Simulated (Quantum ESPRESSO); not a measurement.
# GaN/Ga(1-x)Al(x)N (10-10) interfaces, on the lattice of GaN, stepped through the share x of Al, part 3 of 10

Aim: how the results for GaN/Ga(1-x)Al(x)N (10-10) interfaces, on the lattice of GaN change with the share x of Al.

Quantum ESPRESSO 7.5; plane-wave DFT, LDA, GBRV ultrasoft pseudopotentials.

So far. Step 2 (Relaxing cell and ions of the reference):  The last row is no step: it is a fresh SCF in the final cell with a new plane-wave basis, +2 meV from the row before.

## (5) Relaxing cell and ions, 0.25

What the set-up leaves free in this member is relaxed.

System of this step: Ga(1-x)Al(x)N, x = 1/4, ordered (10-10) cell. The structure is monoclinic, space group Pm (No. 6). Conventional cell: a = 5.142 Å, b = 3.154 Å, c = 5.463 Å, α = 90.00°, β = 90.00°, γ = 90.00°. Nearest to Al lie 4 N at 1.93 to 1.94 Å. N has 3 Ga at 1.93 Å and 1 Al at 1.94 Å nearest. Ga has 4 N at 1.93 to 1.94 Å nearest. Nearest to N lie 2 Ga at 1.93 to 1.94 Å and 2 Al at 1.93 Å. Nearest to Ga lie 4 N at 1.93 to 1.94 Å. Nearest to N lie 4 Ga at 1.93 to 1.94 Å. Farther neighbours and most contacts between anions are not listed.

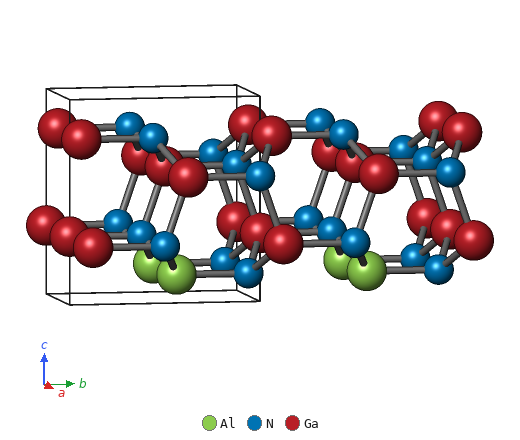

The cell of this step (aluminium green, nitrogen blue, gallium red). 2×2×1 cells are drawn. Some periodic images of atoms are drawn too.

m0.relax.in reads:

```
&control
  prefix = 'm0.relax'
  outdir = './out'
  pseudo_dir = './pseudo'
  nstep = 70
  forc_conv_thr = 0.0004
  calculation = 'vc-relax'
/
&system
  ibrav = 0
  nat = 8
  ntyp = 3
  ecutwfc = 48
  ecutrho = 240
  occupations = 'smearing'
  smearing = 'fd'
  degauss = 0.002
/
&electrons
  conv_thr = 1e-09
  mixing_beta = 0.4
  electron_maxstep = 120
/
&ions
/
&cell
  cell_dofree = 'z'
  press_conv_thr = 0.4
/
ATOMIC_SPECIES
  Al  26.9815  al_lda_v1.uspp.F.UPF
  N   14.0070  n_lda_v1.2.uspp.F.UPF
  Ga  69.7230  ga_lda_v1.4.uspp.F.UPF
CELL_PARAMETERS angstrom
  3.15391494600000 0.00000000000000 0.00000000000000
  0.00000000000000 5.14194925300000 0.00000000000000
  0.00000000000000 0.00000000000000 5.46271074000000
ATOMIC_POSITIONS crystal
  Al  0.500000000000 0.500000000000 0.166666666700
  N   0.500000000000 0.877000000000 0.166666666700
  Ga  0.000000000000 0.000000000000 0.333333333300
  N   0.000000000000 0.377000000000 0.333333333300
  Ga  0.000000000000 0.500000000000 0.666666666700
  N   0.000000000000 0.877000000000 0.666666666700
  Ga  0.500000000000 0.000000000000 0.833333333300
  N   0.500000000000 0.377000000000 0.833333333300
K_POINTS automatic
  5 3 3 0 0 0
```

Started as:

```sh
$ OMP_NUM_THREADS=1 mpirun -n 4 pw.x -nk 2 -in m0.relax.in > m0.relax.out
```

Output:

```text
[banner, memory and clock lines left out]
Program PWSCF v.7.5 starts

          URL

     Message from routine setup:
     using ibrav=0 with symmetry is DISCOURAGED, use correct ibrav instead

     bravais-lattice index     =            0
     lattice parameter (alat)  =       5.9600  a.u.
     unit-cell volume          =     597.8367 (a.u.)^3
     number of atoms/cell      =            8
     number of atomic types    =            3
     number of electrons       =        80.00
     number of Kohn-Sham states=           48
     kinetic-energy cutoff     =      48.0000  Ry
     charge density cutoff     =     240.0000  Ry
     scf convergence threshold =      1.0E-09
     mixing beta               =       0.4000
     number of iterations used =            8  plain     mixing
     energy convergence thresh.=      1.0E-04
     force convergence thresh. =      4.0E-04
     press convergence thresh. =      4.0E-01
     Exchange-correlation=  SLA  PZ   NOGX NOGC
                           (   1   1   0   0   0   0   0)
     nstep                     =           70

     celldm(1)=   5.960035  celldm(2)=   0.000000  celldm(3)=   0.000000
     celldm(4)=   0.000000  celldm(5)=   0.000000  celldm(6)=   0.000000

     crystal axes: (cart. coord. in units of alat)
               a(1) = (   1.000000   0.000000   0.000000 )
               a(2) = (   0.000000   1.630339   0.000000 )
               a(3) = (   0.000000   0.000000   1.732041 )

     reciprocal axes: (cart. coord. in units 2 pi/alat)
               b(1) = (  1.000000  0.000000  0.000000 )
               b(2) = (  0.000000  0.613370  0.000000 )
               b(3) = (  0.000000  0.000000  0.577353 )

     PseudoPot. # 1 for Al read from file:
     ./pseudo/al_lda_v1.uspp.F.UPF
     Pseudo is Ultrasoft + core correction, Zval =  3.0
     Generated by new atomic code, or converted to UPF format
     Using radial grid of  893 points,  3 beta functions with:
                l(1) =   0
                l(2) =   1
                l(3) =   2
     Q(r) pseudized with  8 coefficients,  rinner =    0.900   0.900   0.900
                                                       0.900   0.900

     PseudoPot. # 2 for N  read from file:
     ./pseudo/n_lda_v1.2.uspp.F.UPF
     Pseudo is Ultrasoft + core correction, Zval =  5.0
     Generated by new atomic code, or converted to UPF format
     Using radial grid of  729 points,  4 beta functions with:
                l(1) =   0
                l(2) =   0
                l(3) =   1
                l(4) =   1
     Q(r) pseudized with  8 coefficients,  rinner =    0.900   0.900   0.900

     PseudoPot. # 3 for Ga read from file:
     ./pseudo/ga_lda_v1.4.uspp.F.UPF
     Pseudo is Ultrasoft + core correction, Zval = 19.0
     Generated by new atomic code, or converted to UPF format
     Using radial grid of  871 points,  6 beta functions with:
                l(1) =   0
                l(2) =   0
                l(3) =   1
                l(4) =   1
                l(5) =   2
                l(6) =   2
     Q(r) pseudized with  8 coefficients,  rinner =    1.250   1.250   1.250
                                                       1.250   1.250

     atomic species   valence    mass     pseudopotential
     Al                3.00    26.98150     Al( 1.00)
     N                 5.00    14.00700     N ( 1.00)
     Ga               19.00    69.72300     Ga( 1.00)

      2 Sym. Ops. (no inversion) found

   Cartesian axes

     site n.     atom                  positions (alat units)
         1        Al     tau(   1) = (   0.5000000   0.8151693   0.2886735  )
         2        N      tau(   2) = (   0.5000000   1.4298069   0.2886735  )
         3        Ga     tau(   3) = (   0.0000000   0.0000000   0.5773471  )
         4        N      tau(   4) = (   0.0000000   0.6146376   0.5773471  )
         5        Ga     tau(   5) = (   0.0000000   0.8151693   1.1546942  )
         6        N      tau(   6) = (   0.0000000   1.4298069   1.1546942  )
         7        Ga     tau(   7) = (   0.5000000   0.0000000   1.4433677  )
         8        N      tau(   8) = (   0.5000000   0.6146376   1.4433677  )

     number of k points=    15  Fermi-Dirac smearing, width (Ry)=  0.0020
                       cart. coord. in units 2pi/alat
        k(    1) = (   0.0000000   0.0000000   0.0000000), wk =   0.0444444
        k(    2) = (   0.0000000   0.0000000   0.1924512), wk =   0.0888889
        k(    3) = (   0.0000000   0.2044565   0.0000000), wk =   0.0888889
        k(    4) = (   0.0000000   0.2044565   0.1924512), wk =   0.0888889
        k(    5) = (   0.2000000   0.0000000   0.0000000), wk =   0.0888889
        k(    6) = (   0.2000000   0.0000000   0.1924512), wk =   0.1777778
        k(    7) = (   0.2000000   0.2044565   0.0000000), wk =   0.1777778
        k(    8) = (   0.2000000   0.2044565   0.1924512), wk =   0.1777778
        k(    9) = (   0.4000000   0.0000000   0.0000000), wk =   0.0888889
        k(   10) = (   0.4000000   0.0000000   0.1924512), wk =   0.1777778
        k(   11) = (   0.4000000   0.2044565   0.0000000), wk =   0.1777778
        k(   12) = (   0.4000000   0.2044565   0.1924512), wk =   0.1777778
        k(   13) = (   0.0000000   0.2044565  -0.1924512), wk =   0.0888889
        k(   14) = (  -0.2000000   0.2044565  -0.1924512), wk =   0.1777778
        k(   15) = (  -0.4000000   0.2044565  -0.1924512), wk =   0.1777778

     Dense  grid:    37573 G-vectors     FFT dimensions: (  30,  48,  54)

     Smooth grid:    26869 G-vectors     FFT dimensions: (  27,  45,  45)

     Initial potential from superposition of free atoms

     starting charge      76.9978, renormalised to      80.0000
     Starting wfcs are   56 randomized atomic wfcs

     per-process dynamical memory:    38.5 Mb

     Self-consistent Calculation

     iteration #  1     ecut=    48.00 Ry     beta= 0.40
     Davidson diagonalization with overlap
     ethr =  1.00E-02,  avg # of iterations =  2.9

     total energy              =   -1328.10851148 Ry
     estimated scf accuracy    <      13.34702404 Ry

     iteration #  2     ecut=    48.00 Ry     beta= 0.40
     Davidson diagonalization with overlap
     ethr =  1.00E-02,  avg # of iterations =  2.0

     total energy              =   -1332.57931824 Ry
     estimated scf accuracy    <       1.01698884 Ry

     iteration #  3     ecut=    48.00 Ry     beta= 0.40
     Davidson diagonalization with overlap
     ethr =  1.27E-03,  avg # of iterations =  2.5

     total energy              =   -1332.65343473 Ry
     estimated scf accuracy    <       0.08883017 Ry

[...]
iteration #  8     ecut=    48.00 Ry     beta= 0.40
     Davidson diagonalization with overlap
     ethr =  1.92E-08,  avg # of iterations =  4.7

     total energy              =   -1332.66942558 Ry
     estimated scf accuracy    <       0.00000742 Ry

     iteration #  9     ecut=    48.00 Ry     beta= 0.40
     Davidson diagonalization with overlap
     ethr =  9.27E-09,  avg # of iterations =  2.0

     total energy              =   -1332.66942749 Ry
     estimated scf accuracy    <       0.00000027 Ry

     iteration # 10     ecut=    48.00 Ry     beta= 0.40
     Davidson diagonalization with overlap
     ethr =  3.35E-10,  avg # of iterations =  3.3

     total energy              =   -1332.66942756 Ry
     estimated scf accuracy    <       0.00000003 Ry

     iteration # 11     ecut=    48.00 Ry     beta= 0.40
     Davidson diagonalization with overlap
     ethr =  3.13E-11,  avg # of iterations =  3.1

     total energy              =   -1332.66942756 Ry
     estimated scf accuracy    <       0.00000001 Ry

     iteration # 12     ecut=    48.00 Ry     beta= 0.40
     Davidson diagonalization with overlap
     ethr =  1.61E-11,  avg # of iterations =  1.1

     total energy              =   -1332.66942756 Ry
     estimated scf accuracy    <          3.8E-09 Ry

     iteration # 13     ecut=    48.00 Ry     beta= 0.40
     Davidson diagonalization with overlap
     ethr =  4.77E-12,  avg # of iterations =  2.1

     total energy              =   -1332.66942756 Ry
     estimated scf accuracy    <          2.7E-10 Ry

     iteration # 14     ecut=    48.00 Ry     beta= 0.40
     Davidson diagonalization with overlap
     ethr =  3.38E-13,  avg # of iterations =  2.1

     total energy              =   -1332.66942756 Ry
     estimated scf accuracy    <          1.5E-11 Ry

     iteration # 15     ecut=    48.00 Ry     beta= 0.40
     Davidson diagonalization with overlap
     ethr =  1.00E-13,  avg # of iterations =  1.8

     End of self-consistent calculation

          k = 0.0000 0.0000 0.0000 (  3343 PWs)   bands (ev):

   -82.2763 -82.2733 -82.2719 -82.2385 -82.2354 -82.2347 -82.2132 -82.2090
   -82.2080  -5.8864  -4.9313  -4.7245  -4.4635  -3.3982  -3.3916  -3.3769
    -3.3315  -3.2873  -3.2321  -3.2259  -3.1817  -3.1223  -3.0734  -3.0659
    -3.0112  -2.0897  -1.9608  -1.3598   2.8683   3.6045   4.8782   5.8289
     7.2431   7.7401   8.7982   8.9828   9.0544   9.8393   9.9506   9.9786
    12.4907  14.7116  15.1015  15.6291  16.3605  19.0289  19.5187  19.9855

          k = 0.0000 0.0000 0.1943 (  3348 PWs)   bands (ev):

   -82.2762 -82.2733 -82.2721 -82.2386 -82.2353 -82.2347 -82.2133 -82.2090
   -82.2080  -5.5978  -5.0583  -4.7325  -4.4955  -3.3852  -3.3714  -3.3160
    -3.3094  -3.2775  -3.2411  -3.2335  -3.1840  -3.1361  -3.1092  -3.0863
    -3.0226  -2.8199  -1.7901  -1.3190   3.2914   4.2316   5.0488   6.1256
     7.3830   7.5892   8.3564   8.4082   8.7215   9.1754   9.6150   9.7266
    13.8741  15.1241  15.7834  16.1703  16.8040  18.2406  18.8475  19.2076

          k = 0.0000 0.2045 0.0000 (  3338 PWs)   bands (ev):

   -82.2762 -82.2732 -82.2720 -82.2386 -82.2353 -82.2346 -82.2133 -82.2089
   -82.2079  -5.5637  -4.9979  -4.7516  -4.4547  -3.3936  -3.3880  -3.3595
    -3.3261  -3.3106  -3.2296  -3.2157  -3.1330  -3.1238  -3.0774  -3.0722
    -3.0213  -2.7311  -1.9874  -1.5211   3.2310   3.9228   4.6666   7.1603
     7.6091   7.7698   8.4318   8.4383   9.1513   9.1808   9.7175   9.7642
    13.9383  14.2717  14.8583  15.2564  17.6166  18.2481  18.8834  19.3784

          k = 0.0000 0.2045 0.1943 (  3334 PWs)   bands (ev):

   -82.2761 -82.2733 -82.2720 -82.2386 -82.2353 -82.2346 -82.2132 -82.2090
   -82.2080  -5.3265  -4.9779  -4.7741  -4.5128  -3.3718  -3.3517  -3.3374
    -3.3228  -3.2951  -3.2414  -3.1975  -3.1641  -3.1320  -3.0829  -3.0683
    -3.0413  -2.6927  -2.4312  -1.9149   4.2426   4.6714   5.1836   6.7458
     7.2291   7.8850   7.9381   8.5618   8.6818   8.8614   8.9554   9.3925
    14.4988  14.7781  15.7036  16.1574  17.2975  17.8920  18.3179  18.9849

          k = 0.2000 0.0000 0.0000 (  3335 PWs)   bands (ev):

   -82.2762 -82.2736 -82.2719 -82.2385 -82.2353 -82.2350 -82.2132 -82.2090
   -82.2083  -5.5782  -4.8699  -4.6635  -4.4344  -3.3761  -3.3487  -3.3148
    -3.3131  -3.2481  -3.2320  -3.1963  -3.1734  -3.1458  -3.1040  -3.0687
    -3.0575  -1.8581  -1.8200  -1.2110   3.2994   4.0118   5.0166   5.6510
     6.4100   7.3251   7.5259   7.7806   7.9137   8.6988   9.5706   9.6297
    13.9826  15.1805  16.1723  17.0698  17.3969  18.3838  18.6033  19.0088

          k = 0.2000 0.0000 0.1943 (  3333 PWs)   bands (ev):

   -82.2762 -82.2735 -82.2719 -82.2385 -82.2353 -82.2349 -82.2132 -82.2090
   -82.2082  -5.3517  -4.9583  -4.6701  -4.4525  -3.3620  -3.3394  -3.2965
    -3.2753  -3.2520  -3.2112  -3.1987  -3.1647  -3.1444  -3.1126  -3.0890
    -3.0407  -2.5742  -1.6284  -1.1874   3.6785   4.4464   5.3086   5.5790
     6.2264   6.7820   7.2566   8.1044   8.2994   8.5071   9.2959   9.4382
    14.6730  16.0182  16.2323  16.6586  17.4621  17.6479  18.2183  18.6751

          k = 0.2000 0.2045 0.0000 (  3321 PWs)   bands (ev):

   -82.2761 -82.2735 -82.2719 -82.2385 -82.2352 -82.2349 -82.2132 -82.2089
   -82.2082  -5.3106  -4.8862  -4.6939  -4.4113  -3.3665  -3.3414  -3.3209
    -3.2927  -3.2645  -3.2486  -3.1892  -3.1450  -3.1304  -3.0961  -3.0810
    -3.0521  -2.4928  -1.8229  -1.3278   3.5904   4.1481   4.8677   5.9102
     6.9571   7.1065   7.7547   7.8510   8.4640   8.5974   9.0510   9.2956
    14.8474  15.3431  16.1977  16.6571  17.5659  17.6576  18.0282  18.5753

          k = 0.2000 0.2045 0.1943 (  3324 PWs)   bands (ev):

   -82.2761 -82.2735 -82.2720 -82.2385 -82.2352 -82.2349 -82.2132 -82.2089
   -82.2082  -5.1445  -4.8912  -4.6945  -4.4339  -3.3578  -3.3265  -3.3072
    -3.2921  -3.2643  -3.2117  -3.1898  -3.1612  -3.1578  -3.0977  -3.0639
    -2.9625  -2.4846  -2.1825  -1.6961   4.2040   4.6064   5.0803   6.2815
     6.7577   7.0801   7.1798   7.7071   8.3074   8.7331   8.8850   9.0426
    14.9907  15.6447  16.0737  16.5073  17.1891  17.9281  18.2094  19.0068

          k = 0.4000 0.0000 0.0000 (  3321 PWs)   bands (ev):

   -82.2761 -82.2739 -82.2720 -82.2386 -82.2352 -82.2352 -82.2132 -82.2089
   -82.2086  -5.0386  -4.8080  -4.6022  -4.3746  -3.3592  -3.3142  -3.2860
    -3.2363  -3.2030  -3.1824  -3.1629  -3.1466  -3.1244  -3.0901  -3.0819
    -2.7312  -1.8356  -1.3193  -1.1743   4.2179   4.4253   4.7205   5.3295
     5.5705   5.7737   6.5337   7.1248   7.3343   7.4295   8.5171   8.7055
    14.9464  16.0074  16.3898  17.5570  17.7144  17.9946  18.2230  18.7795

          k = 0.4000 0.0000 0.1943 (  3305 PWs)   bands (ev):

   -82.2760 -82.2739 -82.2719 -82.2385 -82.2353 -82.2352 -82.2132 -82.2088
   -82.2086  -4.9942  -4.8442  -4.5922  -4.3574  -3.3362  -3.3188  -3.3003
    -3.2459  -3.2089  -3.1835  -3.1688  -3.1565  -3.1211  -3.0497  -3.0399
    -2.5660  -2.0174  -1.4345  -1.1909   3.6675   4.0196   4.8337   5.1257
     5.6521   5.9777   6.6505   7.4795   7.7077   8.2829   8.4356   9.1155
    15.2204  15.5105  15.8754  16.1318  16.4002  17.0400  18.6128  19.1944

          k = 0.4000 0.2045 0.0000 (  3319 PWs)   bands (ev):

   -82.2761 -82.2739 -82.2719 -82.2385 -82.2353 -82.2352 -82.2132 -82.2089
   -82.2086  -4.9396  -4.7523  -4.6206  -4.3179  -3.3264  -3.3036  -3.2939
    -3.2675  -3.2444  -3.2039  -3.1636  -3.1546  -3.1075  -3.1011  -3.0792
    -2.5702  -1.9276  -1.6587  -1.2679   3.8214   4.0953   4.5537   5.2368
     5.4342   6.5239   7.0108   7.1101   7.8859   8.0025   8.3990   8.8207
    15.5801  15.9932  16.2060  16.6498  17.4094  17.8723  18.0919  18.3961

          k = 0.4000 0.2045 0.1943 (  3315 PWs)   bands (ev):

   -82.2761 -82.2739 -82.2719 -82.2385 -82.2353 -82.2352 -82.2131 -82.2089
   -82.2086  -4.9235  -4.7685  -4.6146  -4.2962  -3.3539  -3.3156  -3.2878
    -3.2621  -3.2227  -3.2109  -3.1623  -3.1382  -3.1246  -3.0593  -3.0426
    -2.4104  -1.9977  -1.6640  -1.4477   3.3564   3.7168   4.0752   4.6846
     6.6309   6.9056   7.6131   7.7156   7.8630
[key lines of the parts left out:]
the Fermi energy is    10.6196 ev
convergence has been achieved in   7 iterations
```

Elapsed: 2 min, on 4 MPI ranks of Arm Neoverse V1, shared host; peak memory 0.39 GiB.

The steps of the relaxation:

```
step  energy less that of the first step (eV)  largest force (eV/Å)  volume (Å³)
   1                                   0.0000                0.9849        88.59
   2                                  -0.0451                0.5491        88.10
   3                                  -0.0650                0.1534        87.73
   4                                  -0.0659                0.0738        87.75
   5                                  -0.0664                0.0229        87.75
   6                                  -0.0664                0.0197        87.74
   7                                  -0.0664                0.0106        87.73
   8                                  -0.0638                0.0105        87.73
```

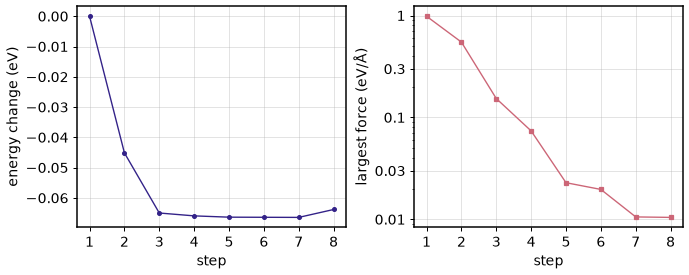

Energy and largest force along the relaxation.

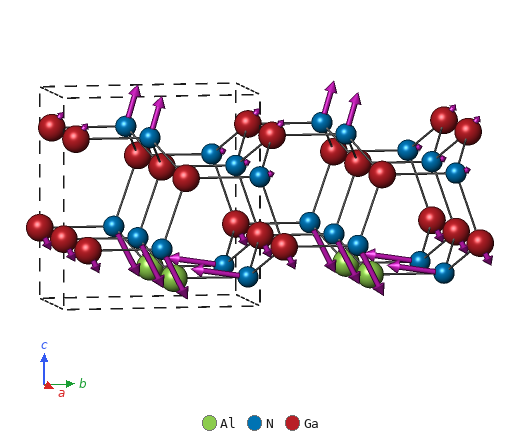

Displacements in the relaxation, exaggerated, measured against the changing cell; the longest in the cell stands for 0.05 Å. 2×2×1 cells are drawn. Some periodic images of atoms are drawn too.

```
     cell as run  before  after  change
           a (Å)   3.154  3.154  +0.0 %
           b (Å)   5.142  5.142  +0.0 %
           c (Å)   5.463  5.410  -1.0 %
volume (Å³/atom)   11.07  10.97  -1.0 %
```

The atoms that moved most (Å, as changes of fractional coordinates times the final cell):

```
atom     dx      dy      dz  length
  N2  0.000  -0.047   0.007   0.047
  N4  0.000   0.021  -0.041   0.046
  N8  0.000   0.009   0.032   0.033
 Ga3  0.000   0.006  -0.012   0.013
 Ga7  0.000   0.005   0.006   0.008
  N6  0.000   0.006   0.001   0.006
 Al1  0.000  -0.002   0.006   0.006
```

The relaxed structure:

```cif
data_structure
_symmetry_space_group_name_H-M 'P 1'
_symmetry_Int_Tables_number 1
_cell_length_a 3.1539
_cell_length_b 5.1419
_cell_length_c 5.4095
_cell_angle_alpha 90.000
_cell_angle_beta 90.000
_cell_angle_gamma 90.000
_cell_volume 87.73
loop_
_atom_site_label
_atom_site_type_symbol
_atom_site_fract_x
_atom_site_fract_y
_atom_site_fract_z
_atom_site_occupancy
Al1 Al 0.50000 0.49963 0.16774 1
N2 N 0.50000 0.86791 0.16802 1
Ga3 Ga 0.00000 0.00116 0.33111 1
N4 N 0.00000 0.38105 0.32581 1
Ga5 Ga 0.00000 0.50031 0.66673 1
N6 N 0.00000 0.87820 0.66694 1
Ga7 Ga 0.50000 0.00093 0.83449 1
N8 N 0.50000 0.37882 0.83916 1
```

 The last row is no step: it is a fresh SCF in the final cell with a new plane-wave basis, +3 meV from the row before.

This step gave:

```
free energy  : -18131.8913 eV
Fermi energy : 10.62 eV
```

(Continued in part 4 of 10.)

[Logs are printed without paths, hosts, clocks, repeated set-up lines and the standing remarks that a program may print on its own settings, such as how far it seeks lower states.]

[Hosts, paths, dates, database ids (printed as entryN), source tags and the programs' standing remarks are cut or masked in the printed files.]

[Maps of the electrostatic potential energy from the unnamed code leave out the sawtooth potential of an applied field or a dipole correction, so their vacuum need not be flat; planar profiles and work functions include it.]
